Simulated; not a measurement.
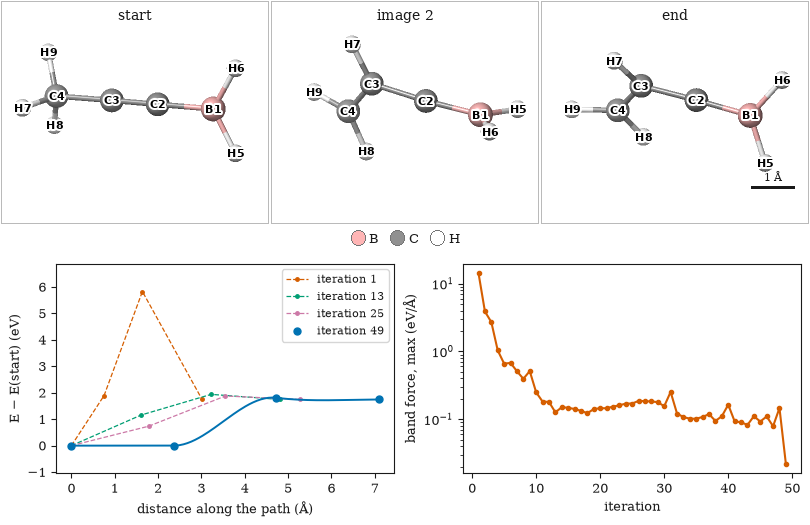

A nudged-elastic-band calculation for C$_{3}$H$_{5}$B. Images are numbered from 0 (start) to 3 (end). The plot follows the band through its iterations. The picture is a ball-and-stick view, seen from a free direction.

Method: UKS PBE-D4/STO-3G. Settings: 2 movable images; no climbing image; force threshold 0.05 eV/Å; iteration limit 60; starting path through a guess of the saddle point.

Did the band converge, and can the barrier be trusted?

Answer. The run is converged, with reservations. The band converged in 49 iterations. The largest component of the band force went from 14 to 0.022 eV/Å. No image climbed, so unless symmetry puts the highest image on the saddle point, the true maximum along this path can be higher. So few images resolve the path coarsely. The first iteration put the highest image at 5.83 eV. The energy climbs by 1.81 eV to image 2 and then falls by 0.06 eV, so the end point sits at +1.75 eV.

Limits of the set-up: STO-3G is a minimal basis, so the numbers are rough.

Run time: the PBE-D4/STO-3G path search behind this (9 atoms in its input) needed 1.9 min (wall time) on one thread (processor not recorded). Command: `dft run input.yaml --threads 1 --pin off --max-ram 2048MiB --backend cpu --events-out ev --progress --plain --runs-dir out`. The program was a development build.
